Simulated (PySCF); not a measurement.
# Run report: C₄H₈O₃Si, excited-state calculation

C₄H₈O₃Si, computed with TDDFT revPBE/def2-SVPD, vertical, gas phase, core orbitals frozen in the response (PySCF 2.14.0).

The geometry comes from this level: GFN2-xTB. It belongs to a series of runs on one base structure; here: revPBE/def2-SVPD; 6 states.

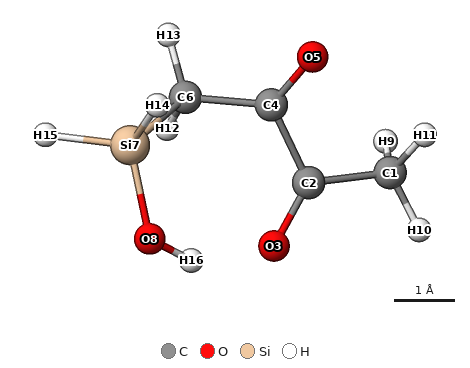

**Figure 1.** The structure as given in the input (ball-and-stick view, seen at a tilt; atoms are numbered from 1 in the order of the input).

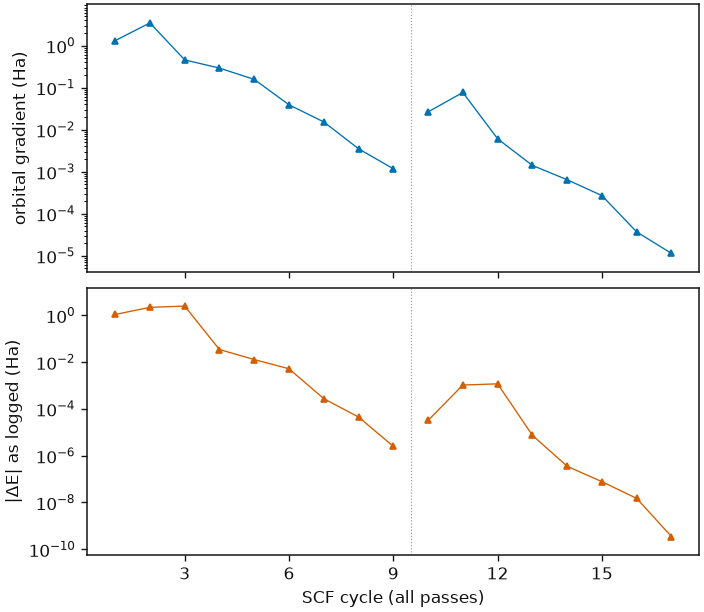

**Figure 2.** Convergence of the self-consistent field: orbital gradient and size of the energy change against the SCF cycle. The dotted line marks the change from a coarse to the final integration grid. The first 9 cycles use a coarse grid, the final grid takes over at cycle 10, and the field converges after 17 cycles in all.

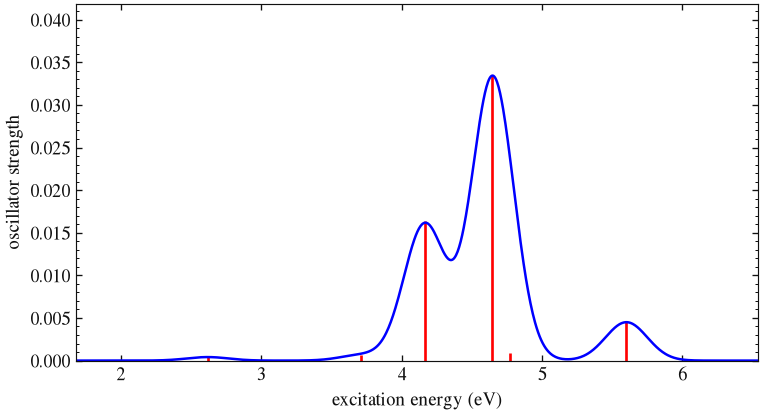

**Figure 3.** Computed excitations as sticks (degenerate states added up, dark ones marked on the axis), with a Gaussian envelope of 0.35 eV full width at half maximum, scaled to the tallest. Of the 6 states the lowest lies at 2.62 eV (f = 0.000); the strongest line is at 4.65 eV, or 267 nm (f = 0.033).

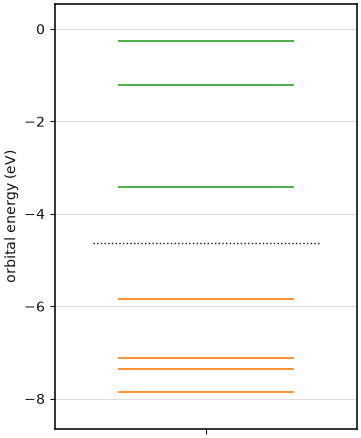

**Figure 4.** Orbital energies near the frontier; the dotted line parts filled from empty levels, and levels within 0.02 eV of each other stand side by side. Highest filled −5.84 eV, lowest empty −3.43 eV, 2.41 eV apart.

The input and output of the run follow.

## Input file
```
{"job": {"kind": "uv", "xc": "revPBE", "basis": "def2-SVPD", "nstates": 6, "ntriplets": 0, "tda": false}, "charge": 0, "multiplicity": 1}
C     -1.842214     1.452192     1.122432
C     -0.778401     0.929544     0.215399
O     -0.342290     1.529331    -0.744816
C     -0.250195    -0.451946     0.612683
O     -0.074650    -0.710062     1.786076
C      0.063298    -1.340546    -0.509680
Si     1.902524    -1.007137    -1.048935
O      2.029220     0.498881    -1.594741
H     -2.754581     0.876416     0.967588
H     -2.037812     2.504362     0.934670
H     -1.526167     1.286753     2.151408
H     -0.577895    -1.148223    -1.366007
H     -0.013408    -2.379556    -0.204253
H      2.755467    -1.216173     0.114991
H      2.150694    -1.930123    -2.151553
H      1.288812     1.115231    -1.474763
```

The first line tells a small driver script what to run in PySCF; the rest is the geometry in Å.

Command:
```bash
OMP_NUM_THREADS=1 python <driver script> task.json out
```

## Log
```
coarse grid: 14192 points
cycle   1  E = -671.4370191613  dE =  1.087e+00  |g| = 1.311e+00  |ddm| = 6.008e+00
cycle   2  E = -669.2414804374  dE =  2.196e+00  |g| = 3.467e+00  |ddm| = 7.529e+00
cycle   3  E = -671.7253807774  dE = -2.484e+00  |g| = 4.574e-01  |ddm| = 6.595e+00
cycle   4  E = -671.7598303448  dE = -3.445e-02  |g| = 2.915e-01  |ddm| = 1.004e+00
cycle   5  E = -671.7726863120  dE = -1.286e-02  |g| = 1.573e-01  |ddm| = 5.266e-01
cycle   6  E = -671.7778733207  dE = -5.187e-03  |g| = 3.910e-02  |ddm| = 2.521e-01
cycle   7  E = -671.7781464798  dE = -2.732e-04  |g| = 1.530e-02  |ddm| = 5.886e-02
cycle   8  E = -671.7781912282  dE = -4.475e-05  |g| = 3.521e-03  |ddm| = 2.082e-02
cycle   9  E = -671.7781937371  dE = -2.509e-06  |g| = 1.178e-03  |ddm| = 6.613e-03
final grid: 133360 points
cycle  10  E = -671.9173815505  dE =  3.209e-05  |g| = 2.650e-02  |ddm| = 2.113e-01
cycle  11  E = -671.9163353921  dE =  1.046e-03  |g| = 7.678e-02  |ddm| = 1.195e-01
cycle  12  E = -671.9175120681  dE = -1.177e-03  |g| = 6.071e-03  |ddm| = 9.363e-02
cycle  13  E = -671.9175194840  dE = -7.416e-06  |g| = 1.414e-03  |ddm| = 7.987e-03
cycle  14  E = -671.9175198357  dE = -3.517e-07  |g| = 6.448e-04  |ddm| = 2.650e-03
cycle  15  E = -671.9175199130  dE = -7.730e-08  |g| = 2.708e-04  |ddm| = 1.225e-03
cycle  16  E = -671.9175199279  dE = -1.493e-08  |g| = 3.706e-05  |ddm| = 3.401e-04
cycle  17  E = -671.9175199282  dE = -3.486e-10  |g| = 1.145e-05  |ddm| = 9.079e-05
converged SCF energy = -671.9175199282

Static polarisability (au): isotropic 86.514, principal 69.166 83.133 107.242

Singlet excitations
state   eV       nm        f      main configurations
  1   2.6174    473.7   0.00042   H->L 1.00
  2   3.7134    333.9   0.00067   H-1->L 1.00
  3   4.1637    297.8   0.01633   H-2->L 0.94
  4   4.6463    266.8   0.03344   H-3->L 0.87
  5   4.7731    259.8   0.00089   H->L+1 0.92
  6   5.6013    221.3   0.00460   H->L+2 0.71, H-4->L 0.27
```

## Summary

| quantity | value |
| --- | --- |
| outcome | converged |
| total energy | −671.917520 hartree |
| HOMO | −5.84 eV |
| LUMO | −3.43 eV |
| dipole moment | 2.74 D |
| mean polarisability | 86.51 a.u. |
| lowest excitation | 2.62 eV |
| hardware | 1 CPU thread, shared host |
| wall time | 83 s |
| peak memory | 0.75 GiB |

Settings noted for this run: revPBE/def2-SVPD; 6 states.

Hardware used: one thread of Arm Neoverse N1. The machine was shared with other jobs.
